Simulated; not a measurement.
# SrNbO3: a trial structure relaxed, part 3 of 3

Where does this trial cell of SrNbO3 go when cell and atoms are let free?

DFT PBE, scalar-relativistic, plane waves, PAW. The steps go on from the part before.

## 4. Coarse relaxation, continued

The end of the coarse run is made exact in the group found at a tolerance of 0.06 Å and reduced to its primitive cell.

The input, input.yaml:

```yaml
crystal:
  lattice:
    - [3.7095495047, 0.0, 0.0]
    - [0.0, 3.3269166823, 3.6179326292]
    - [0.0, -3.3269166823, 3.6179326292]
  atoms:
    - { symbol: Sr, position: [0.0, 0.4290378547, 0.4290378547] }
    - { symbol: Nb, position: [0.5, 0.9734541891, 0.9734541891], spin: -0.28 }
    - { symbol: O, position: [0.5, 0.2405253371, 0.2405253371] }
    - { symbol: O, position: [0.0, 0.7580279534, 0.7580279534] }
    - { symbol: O, position: [0.0, 0.0689796657, 0.0689796657] }
basis:
  ecutwfc: 420
kpoints:
  mp_grid: { grid: [6, 4, 4] }
hamiltonian:
  xc: pbe
scf:
  occupations: { method: gaussian, width: 0.1 }
  lower_state_search: "off"
output:
  forces: true
  stress: true
  eigenvalues: true
  populations: true
magnetization:
  spin_polarized: true
relax:
  adjacent_minimum: "off"
  f_tol: 0.04
  max_steps: 70
  cell: { stress_tol: 0.4 }
```

Started as:

```sh
dft run input.yaml --threads 1 --pin off --max-ram 2560MiB --backend cpu --events-out ev --progress --plain --runs-dir out
```

The log of the run (excerpt; [...] marks lines left out):

```text
Warning: RAYON_NUM_THREADS=1 ignored (pool sized by the plan → 1); use --threads N
[...]
Pseudopotentials: kind: paw
Pseudopotential: Sr, paw, valence charge 10, recommended cutoff 420 eV (normal), Sr.paw
Pseudopotential: Nb, paw, valence charge 13, recommended cutoff 420 eV (normal), Nb.paw
Pseudopotential: O, paw, valence charge 6, recommended cutoff 420 eV (normal), O.paw
Functional definition: PBE
[...]
Crystal: 5 atoms, lattice volume = 89.300 Å³
[...]
    - { symbol: O, position: [0.49999999999999994, 0.24052533709999996, 0.24052533709999996] }
    - { symbol: O, position: [0.0, 0.7580279533999998, 0.7580279533999998] }
    - { symbol: O, position: [0.0, 0.06897966569999998, 0.06897966569999998] }
--- Löwdin populations: 5 sites ---
  site symbol       q [e]    m [muB]
     0     Sr      8.2875    -0.0251
     1     Nb     11.9012    -0.8789
     2      O      6.8382    -0.0198
     3      O      6.9647    -0.0360
     4      O      6.6021    -0.0338
  spilling = 0.009910 (of n_electrons = 41.000000)
```

It took 45 s on 1 thread of Arm Neoverse V1, shared host; peak memory 0.39 GiB.

Relaxation path:

| step | energy from step 1 (eV/cell) | largest force component (eV/Å) | pressure (GPa) | volume (Å³) |
| --- | --- | --- | --- | --- |
| 1 | 0.0000 | 0.0237 | -0.03 | 89.30 |
| 2 | 0.0000 | 0.0237 | -0.03 | 89.30 |

Step 1 is the start. Step 2 repeats the geometry before it on a plane-wave basis chosen anew for that cell, so its energy need not be comparable with the rows above.

Lengths and angles in the start's conventional setting:

|  | before | after | change |
| --- | --- | --- | --- |
| a (Å) | 3.710 | 3.710 | 0.0 % |
| b (Å) | 6.654 | 6.654 | 0.0 % |
| c (Å) | 7.236 | 7.236 | 0.0 % |
| volume (Å³/atom) | 17.86 | 17.86 | 0.0 % |
| shortest distance (Å) | 1.932 | 1.932 | 0.0 % |
| space group (0.01 Å) | Amm2 | Amm2 | same |

Forces and stress were held to the start's 4 operations: a distortion of lower symmetry was not tested.

By site:

```csv
atom,moment in the atom's sphere (μB),Löwdin electrons
Sr1,-0.01,8.29
Nb2,-0.25,11.90
O3,-0.01,6.84
O4,-0.04,6.96
O5,-0.02,6.60
```

The Löwdin counts miss 0.41 of the 41 electrons, which the atomic orbitals do not span, so they are no charges.

## 5. Full relaxation

The end of the coarse run is made exact in the group found at a tolerance of 0.06 Å and reduced to its primitive cell.

Changes to input.yaml since step 4:

```diff
@@ -14,3 +14,3 @@
 kpoints:
-  mp_grid: { grid: [6, 4, 4] }
+  mp_grid: { grid: [10, 8, 8] }
 hamiltonian:
@@ -19,3 +19,2 @@
   occupations: { method: gaussian, width: 0.1 }
-  lower_state_search: "off"
 output:
@@ -25,2 +24,6 @@
   populations: true
+  write_density: true
+  write_potential: true
+  elf: true
+  volumetric_format: npy
 magnetization:
@@ -29,4 +32,4 @@
   adjacent_minimum: "off"
-  f_tol: 0.04
-  max_steps: 70
-  cell: { stress_tol: 0.4 }
+  f_tol: 0.01
+  max_steps: 80
+  cell: { stress_tol: 0.05 }
```

Started as:

```sh
dft run input.yaml --threads 1 --pin off --max-ram 2560MiB --backend cpu --events-out ev --progress --plain --runs-dir out
```

The log of the run:

```text
Warning: RAYON_NUM_THREADS=1 ignored (pool sized by the plan → 1); use --threads N
Engine: dft, aarch64-unknown-linux-gnu
Pseudopotentials: kind: paw
Pseudopotential: Sr, paw, valence charge 10, recommended cutoff 420 eV (normal), Sr.paw
Pseudopotential: Nb, paw, valence charge 13, recommended cutoff 420 eV (normal), Nb.paw
Pseudopotential: O, paw, valence charge 6, recommended cutoff 420 eV (normal), O.paw
Functional definition: PBE
  parameter kappa = 0.804
  parameter beta = 0.06672455060314922
  exchange = pbe_x(kappa = kappa, mu = beta*pi^2/3)
  correlation = pbe_c(beta = beta)
Crystal: 5 atoms, lattice volume = 89.300 Å³
Basis set: ecut = 420 eV, 1751 PW (Γ), exchange–correlation on 50×72×72 points (8 copies of the dense FFT grid, shifted against one another)
Bands: 26, of which v1, the nominal top of the filled ones, is band 21 counted from 1 (20 counted from 0)
Symmetry: 4 space group operations
Space group: Amm2 (ITA 38), of the structure as read, at distance tolerance 4.5e-5 Å
Magnetic group: BNS 38.187 (UNI 285), of the structure as read, at distance tolerance 4.5e-5 Å
k-points: 126 of 640 (time reversal used)
Non-local potential: Sr, projectors of the file, l = 0: 3, l = 1: 2, l = 2: 2
Non-local potential: Nb, projectors of the file, l = 0: 3, l = 1: 2, l = 2: 2, l = 3: 1
Non-local potential: O, projectors of the file, l = 0: 2, l = 1: 2, l = 2: 1
PAW form: soft (Blöchl's): semilocal exchange-correlation on the pseudo side does not see the compensation charge
PAW one-centre angular grid: Sr, 110 points (default); XC on 64 Gauss nodes
PAW one-centre angular grid: Nb, 590 points (default); XC on 64 Gauss nodes
PAW one-centre angular grid: O, 110 points (default); XC on 64 Gauss nodes
Initial density: superposition of atomic densities (chi_scale 0.1, normalization cell, long waves kept (reshape's long-wave potential 0.02 eV rms))
Starting moments: Σ|m| = 0.28 μB on 1 of 5 sites
Initial wavefunctions: pseudopotential atomic-orbital guess
Functional: x = pbe(κ = 0.804, μ = 0.2195149727645171), c = pbe(β = 0.06672455060314922)
SCF iter   1: F=—  HF=-9800.181499 eV  |F-HF|=—  |Δ(HF+E_count)|=         —  Δρ=3.38e-2 (↑3.25e-2 ↓3.38e-2)  dr2=7.91e0  dr2_m=6.11e-3  M=-0.296 μB ∫|m|=0.326 μB  β_m=0.30  ethr=3.10e-3  ⟨swp⟩=7.9  Hψ=39467  notcnv=0
Mixer restart at iter 1: flushing history
preconditioner: auto → Kerker (q_TF=auto, 2.396 Å⁻¹)  [metal: Δε(μ)=0.002 eV  Ē_g=11.468 eV  σ=0.100 eV  W_gap=0.01  n_scr=18 (ndim 8)  ℏωp=21.9 eV  f_vac=0.000  D(μ)=3.74/eV (n_scr^D=30)]
spin=Collinear: Kerker preconditioning applied to the charge; magnetization (m = ρ↑ − ρ↓) channel mixes plain (no charge-response kernel on spin).
SCF iter   2: F=—  HF=-9800.385280 eV  |F-HF|=—  |Δ(HF+E_count)|=   2.04e-1  Δρ=2.46e-2 (↑2.42e-2 ↓2.46e-2)  dr2=4.60e0  dr2_m=5.72e-3  M=-0.372 μB ∫|m|=0.387 μB  β_m=0.65  ethr=3.10e-3  ⟨swp⟩=2.5  Hψ=9774  notcnv=0  defer=229
SCF iter   3: F=—  HF=-9799.597506 eV  |F-HF|=—  |Δ(HF+E_count)|=   7.88e-1  Δρ=1.26e-2 (↑1.24e-2 ↓1.26e-2)  dr2=7.09e-1  dr2_m=1.97e-2  M=-0.762 μB ∫|m|=0.764 μB  β_m=0.63  ethr=3.10e-3  ⟨swp⟩=3.8  Hψ=16551  notcnv=0  defer=245
SCF iter   4: F=—  HF=-9799.526516 eV  |F-HF|=—  |Δ(HF+E_count)|=   7.10e-2  Δρ=8.34e-3 (↑6.96e-3 ↓8.34e-3)  dr2=1.72e-1  dr2_m=1.21e-2  M=-0.910 μB ∫|m|=0.914 μB  β_m=0.71  ethr=1.73e-3  ⟨swp⟩=2.7  Hψ=11361  notcnv=0  defer=250
SCF iter   5: F=—  HF=-9799.582923 eV  |F-HF|=—  |Δ(HF+E_count)|=         —  Δρ=4.88e-3 (↑4.16e-3 ↓4.88e-3)  dr2=7.52e-2  dr2_m=2.43e-3  M=-0.986 μB ∫|m|=1.006 μB  β_m=0.71  ethr=4.20e-4  ⟨swp⟩=2.1  Hψ=11146  notcnv=0  defer=250
Mixer restart at iter 5: flushing history
SCF iter   6: F=—  HF=-9799.592759 eV  |F-HF|=—  |Δ(HF+E_count)|=   9.84e-3  Δρ=4.55e-3 (↑4.55e-3 ↓3.78e-3)  dr2=5.92e-2  dr2_m=9.23e-4  M=-0.998 μB ∫|m|=1.028 μB  β_m=0.60  ethr=1.83e-4  ⟨swp⟩=2.1  Hψ=12227  notcnv=0  defer=242
SCF iter   7: F=—  HF=-9799.585814 eV  |F-HF|=—  |Δ(HF+E_count)|=   6.95e-3  Δρ=1.35e-3 (↑1.28e-3 ↓1.35e-3)  dr2=9.42e-3  dr2_m=3.37e-4  M=-0.998 μB ∫|m|=1.029 μB  β_m=0.80  ethr=1.44e-4  ⟨swp⟩=2.1  Hψ=8975  notcnv=0  defer=232
SCF iter   8: F=—  HF=-9799.587890 eV  |F-HF|=—  |Δ(HF+E_count)|=   2.08e-3  Δρ=1.39e-3 (↑1.39e-3 ↓1.37e-3)  dr2=6.18e-3  dr2_m=2.77e-5  M=-1.002 μB ∫|m|=1.040 μB  β_m=0.64  ethr=2.30e-5  ⟨swp⟩=2.0  Hψ=10190  notcnv=0  defer=246
SCF iter   9: F=—  HF=-9799.587459 eV  |F-HF|=—  |Δ(HF+E_count)|=   4.31e-4  Δρ=3.22e-4 (↑2.46e-4 ↓3.22e-4)  dr2=4.22e-4  dr2_m=1.99e-5  M=-1.003 μB ∫|m|=1.045 μB  β_m=0.82  ethr=1.51e-5  ⟨swp⟩=2.0  Hψ=9049  notcnv=0  defer=245
SCF iter  10: F=—  HF=-9799.587592 eV  |F-HF|=—  |Δ(HF+E_count)|=   1.34e-4  Δρ=1.15e-4 (↑1.15e-4 ↓9.97e-5)  dr2=4.55e-5  dr2_m=1.34e-6  M=-1.003 μB ∫|m|=1.045 μB  β_m=0.84  ethr=1.03e-6  ⟨swp⟩=2.1  Hψ=10151  notcnv=0  defer=246
SCF iter  11: F=—  HF=-9799.587609 eV  |F-HF|=—  |Δ(HF+E_count)|=   1.64e-5  Δρ=1.18e-4 (↑1.18e-4 ↓6.17e-5)  dr2=2.61e-5  dr2_m=1.65e-6  M=-1.003 μB ∫|m|=1.045 μB  β_m=0.79  ethr=1.11e-7  ⟨swp⟩=2.0  Hψ=10134  notcnv=0  defer=246
SCF iter  12: F=—  HF=-9799.587610 eV  |F-HF|=—  |Δ(HF+E_count)|=   1.27e-6  Δρ=3.45e-5 (↑3.02e-5 ↓3.45e-5)  dr2=5.08e-6  dr2_m=2.33e-7  M=-1.003 μB ∫|m|=1.044 μB  β_m=0.90  ethr=6.37e-8  ⟨swp⟩=2.0  Hψ=10180  notcnv=0  defer=246
SCF iter  13: F=—  HF=-9799.587612 eV  |F-HF|=—  |Δ(HF+E_count)|=   1.87e-6  Δρ=1.07e-5 (↑1.07e-5 ↓1.07e-5)  dr2=6.37e-7  dr2_m=5.21e-9  M=-1.003 μB ∫|m|=1.044 μB  β_m=0.95  ethr=1.24e-8  ⟨swp⟩=2.0  Hψ=8667  notcnv=0  defer=246
SCF iter  14: F=—  HF=-9799.587612 eV  |F-HF|=—  |Δ(HF+E_count)|=   2.08e-7  Δρ=4.33e-6 (↑4.33e-6 ↓2.91e-6)  dr2=6.63e-8  dr2_m=2.05e-9  M=-1.003 μB ∫|m|=1.044 μB  β_m=0.97  ethr=1.55e-9  ⟨swp⟩=2.0  Hψ=9335  notcnv=0  defer=246
SCF iter  15: F=-9799.587612 eV  HF=-9799.587612 eV  |F-HF|=1.27e-8  |Δ(HF+E_count)|=   3.04e-8  Δρ=2.26e-6 (↑2.26e-6 ↓2.13e-6)  dr2=2.60e-8  dr2_m=1.88e-10  M=-1.003 μB ∫|m|=1.044 μB  ethr=1.62e-10  ⟨swp⟩=13.9  Hψ=48680  notcnv=0
SCF 1 converged in 15 iterations: F = -9799.587612 eV  dr2 = 2.60e-8
relax step   1: F+E_penalty+E_count = -9799.58761195 eV  Δ(F+E_penalty+E_count) = +0.000e0 eV  max|allowed force component| = 2.490e-2 eV/Å  Δτ_max = 0.0000 Å  P = -0.042 GPa  Ω = 89.300 Å³  (15 SCF iters, dr2 threshold 1.00e-7 eV, accepted)
[... 16 lines left out ...]
relax step   2: F+E_penalty+E_count = -9799.58783959 eV  Δ(F+E_penalty+E_count) = -2.276e-4 eV  max|allowed force component| = 1.095e-2 eV/Å  Δτ_max = 0.0019 Å  P = +0.012 GPa  Ω = 89.233 Å³  energy of the carried Pulay correction = +1.650e-4 eV  (8 SCF iters, dr2 threshold 3.88e-8 eV, accepted)
[... 14 lines left out ...]
relax step   3: F+E_penalty+E_count = -9799.58788702 eV  Δ(F+E_penalty+E_count) = -4.744e-5 eV  max|allowed force component| = 1.541e-3 eV/Å  Δτ_max = 0.0006 Å  P = -0.002 GPa  Ω = 89.216 Å³  energy of the carried Pulay correction = +2.053e-4 eV  (9 SCF iters, dr2 threshold 7.49e-9 eV, accepted)
[... 12 lines left out ...]
relax step   4: F+E_penalty+E_count = -9799.58769023 eV  Δ(F+E_penalty+E_count) = +1.968e-4 eV  max|allowed force component| = 1.515e-3 eV/Å  Δτ_max = 0.0000 Å  P = -0.006 GPa  Ω = 89.216 Å³  stress off target by 2.57e-2 GPa  SCF on the basis re-selected at this cell (its energy is not comparable with the rows above)  (6 SCF iters)
basis re-selected at this cell: Δ(F+E_penalty+E_count) = +1.968e-4 eV, ΔP = -0.004 GPa vs the last step (what re-selecting the basis moved, of the pressure what is left beyond the Pulay correction that the steps carried, after the strain that the cell walked since its last selection, with what the two solves' SCF thresholds leave and, on support functions, any second-order correction that the steps lacked; it is no measure of the basis error at this ecutwfc). This SCF's stress stands 2.57e-2 GPa from its target on what of the cell is left free (relax.cell.stress_tol is 5.00e-2 GPa) and its largest allowed force component is 1.52e-3 eV/Å (relax.f_tol is 1.00e-2 eV/Å): within both
SCF converged after 6 iterations
Magnetization: -1.0020 μB (19.9990 up, 21.0010 down)
Absolute magnetization: 1.0469 μB (∫|ρ↑−ρ↓|, with the PAW one-centre terms)
Spin contamination: 0.0065 ħ² per cell (⟨S²⟩ above its minimum at these occupations)
Per-site moments (μB) at R_I (Å): [(-0.012105790061022765, 0.9491158460214155), (-0.24866484813619155, 0.7971150058337905), (-0.014260145754187886, 0.7971150058337905), (-0.0383872445198758, 0.9278945822843301), (-0.02226827076362607, 0.8167537696552671)]
Free energy (F): -9799.587690 eV
Harris-Foulkes:  -9799.587690 eV  (|F-HF|=1.82e-12)
Internal energy: -9799.583057 eV  (E = F + TS)
E sigma→0 (E₀):  -9799.585373 eV
Entropy (-TS):   -0.004634 eV (-0.927 meV/atom)
Fermi energy:    7.540222 eV
--- Per-component energies (eV) ---
  E_band       = -316.835201
  E_kinetic    = 1161.061609
  E_local      = -3214.464234  (includes V_loc(G=0)·N_el)
  E_nonlocal   = 464.110212
  E_hartree    = 1090.434889
  E_xc         = -569.057520
  E_vxc        = -655.675928  (∫ρ·V_xc dr)
  E_paw        = -6240.279787  (= ΣΔE_a)
  E_vpaw       = -252.743877  (= ΣTr[D̂ρ^β])
  E_aug_tail   = 0.007197  (compensation charges beyond the density's cutoff)
  E_ewald      = -2491.395422
  E_smearing   = -0.004634  (= −TS)
  E_closure    = 0.000000  (closes the sum)
  Σ components = -9799.587690   (vs F -9799.587690, Δ=0.00e0)
--- Forces (eV/Å), atoms counted from 1 ---
  atom   1  Sr     0.00000000     0.00000000     0.00031365
  atom   2  Nb     0.00000000     0.00000000    -0.00141428
  atom   3  O      0.00000000    -0.00000000     0.00151517
  atom   4  O      0.00000000     0.00000000    -0.00013970
  atom   5  O      0.00000000    -0.00000000    -0.00027566
  max |Σ_I F_I| component: 8.07e-7 eV/Å
--- Stress (GPa, compression-positive) ---
       -0.000424      -0.000000      -0.000000
       -0.000000      -0.025708       0.000000
       -0.000000       0.000000       0.008129
  P = ⅓ Tr σ = -0.0060 GPa (-0.060 kbar)
--- Band table (eV; the first three rows and the last of 252) ---
  k-point 0 ↑: bands = ["-48.4298", "-26.1848", "-24.5722", "-24.4394", "-24.3728", "-11.1273", "-10.0031", "-8.7845", "-8.4220", "-8.2321", "-6.9984", "2.0002", "2.4745", "3.0941", "3.9881", "4.8877", "5.3683", "6.1147", "6.4593", "6.9835", "7.5225", "8.1717", "9.5918", "10.4213", "12.5425", "12.5613"]
[... 3 lines left out ...]
--- Relaxed structure (3 steps of the walk, 3 accepted, 1 SCFs on fresh bases) ---
  F+E_penalty+E_count = -9799.58769023 eV   max|allowed force component| = 1.515e-3 eV/Å   (the final SCF, on the basis selected at the relaxed cell)
  cell:  # Å, volume = 89.2165 Å³
    - [3.7092707316260163, 9.590215911524398e-34, -1.0988789065288373e-33]
    - [-2.1163888504106843e-34, 3.3246629633619, 3.617253863182463]
    - [-1.9318396405497736e-33, -3.3246629633619, 3.617253863182463]
  atoms:
    - { symbol: Sr, position: [0.0, 0.42870545103178415, 0.42870545103178415] }
    - { symbol: Nb, position: [0.49999999999999994, 0.9733646447078584, 0.9733646447078584] }
    - { symbol: O, position: [0.49999999999999994, 0.24047335303091696, 0.24047335303091696] }
    - { symbol: O, position: [8.552847072295026e-50, 0.7582746750395094, 0.7582746750395094] }
    - { symbol: O, position: [0.0, 0.06920687618993063, 0.06920687618993063] }
--- Löwdin populations: 5 sites ---
  site symbol       q [e]    m [muB]
     0     Sr      8.2880    -0.0249
     1     Nb     11.9013    -0.8715
     2      O      6.8382    -0.0192
     3      O      6.9636    -0.0363
     4      O      6.6027    -0.0329
  spilling = 0.009907 (of n_electrons = 41.000000)
```

Run time: 6.2 min. Hardware: 1 thread of Arm Neoverse V1, shared host; peak memory 0.69 GiB.

Step by step:

| step | E - E(step 1) (eV/cell) | largest force component (eV/Å) | pressure (GPa) | volume (Å³) |
| --- | --- | --- | --- | --- |
| 1 | 0.0000 | 0.0249 | -0.04 | 89.30 |
| 2 | -0.0002 | 0.0109 | 0.01 | 89.23 |
| 3 | -0.0003 | 0.0015 | 0.00 | 89.22 |
| 4 | -0.0001 | 0.0015 | -0.01 | 89.22 |

Step 1 is the start. Step 4 repeats the geometry before it on a plane-wave basis chosen anew for that cell, so its energy need not be comparable with the rows above.

Lengths and angles in the start's conventional setting:

|  | before | after | change |
| --- | --- | --- | --- |
| a (Å) | 3.710 | 3.709 | 0.0 % |
| b (Å) | 6.654 | 6.649 | -0.1 % |
| c (Å) | 7.236 | 7.235 | 0.0 % |
| volume (Å³/atom) | 17.86 | 17.84 | -0.1 % |
| shortest distance (Å) | 1.932 | 1.932 | 0.0 % |
| space group (0.01 Å) | Amm2 | Amm2 | same |

The run keeps the 4 symmetry operations of the start, so it could not have lowered the symmetry.

Per atom:

```csv
atom,moment in the atom's sphere (μB),Löwdin electrons
Sr1,-0.01,8.29
Nb2,-0.25,11.90
O3,-0.01,6.84
O4,-0.04,6.96
O5,-0.02,6.60
```

The Löwdin counts miss 0.41 of the 41 electrons, which the atomic orbitals do not span, so they are no charges.

Axes a, b and c in the maps are those of this run's conventional cell (a, b, c = 3.709, 6.649, 7.235 Å).

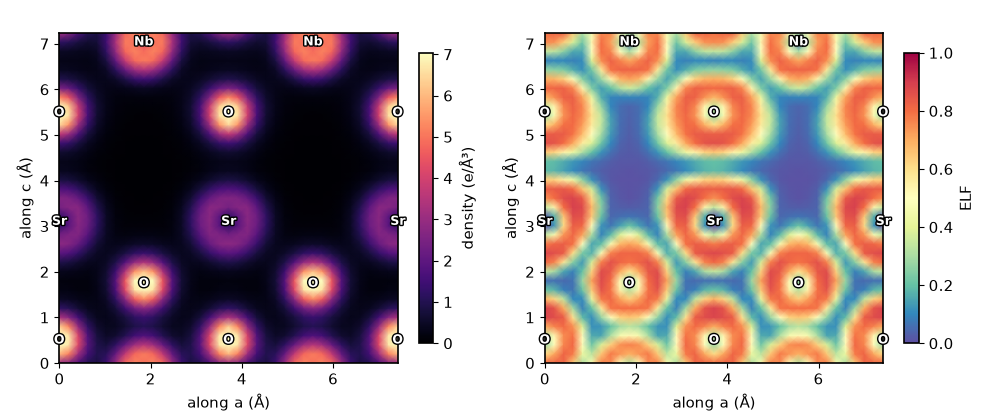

Density (left) and ELF (right) in a lattice plane of the grid's cell (edges 3.71 and 7.23 Å, at 0.000 of the third edge), which holds Sr and Nb and O. Only atoms in the plane are labelled. Both are smooth fields of the valence electrons: close to the nuclei they are not physical.

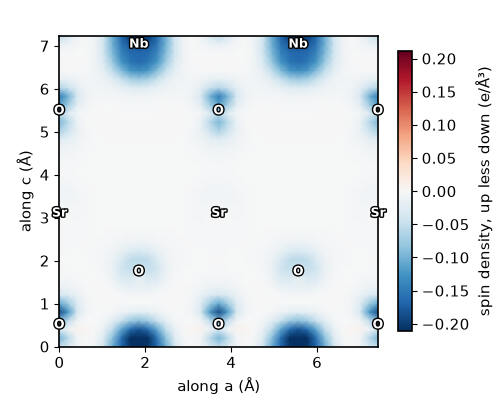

Spin density in a lattice plane of the grid's cell (edges 3.71 and 7.23 Å, at 0.000 of the third edge), which holds Sr and Nb and O.

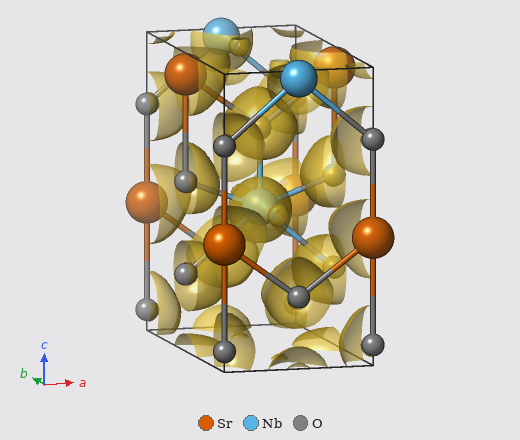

Surface of ELF = 0.61, drawn in one cell.

The highest ELF values outside the cores: 0.89 in the shell around O, 0.7 Å from O; 0.67 beside Nb, off the lines to its neighbours, 1.6 Å from Nb.

## 6. Summary of results

The summary covers parts 1 to 3. Changes of volume or cell count from the first structure of part 1.

| quantity | value |
| --- | --- |
| symmetry at the end (tolerance 0.05 Å) | space group Amm2 (No. 38) |
| conventional cell | a = 3.709 Å, b = 6.649 Å, c = 7.235 Å, α = 90.00°, β = 90.00°, γ = 90.00° |
| volume | 17.84 Å³/atom |
| energy over the elements (uncorrected; H, N, O, F and Cl as molecules) | -1.63 eV/atom |
| gap on the mesh | none (metal) |
| total moment | -1.00 μB/cell |

What this shows: The space group Amm2 (No. 38) is kept, and the volume per atom shrinks by 1.7 % from the first guess. A negative formation energy is needed for stability but isn't enough; other structures and compounds were not set against it here. No finished test with a distortion of lower symmetry is shown, so the end may be a saddle point. An odd count of electrons in a cell without spin polarisation forces a partly filled band, so those cells are metals by count; spin or a larger cell could change that. Where forces pass 15 eV/Å atoms stand far too close, the PAW spheres overlap strongly and those numbers are rough. Other magnetic orders were not searched.
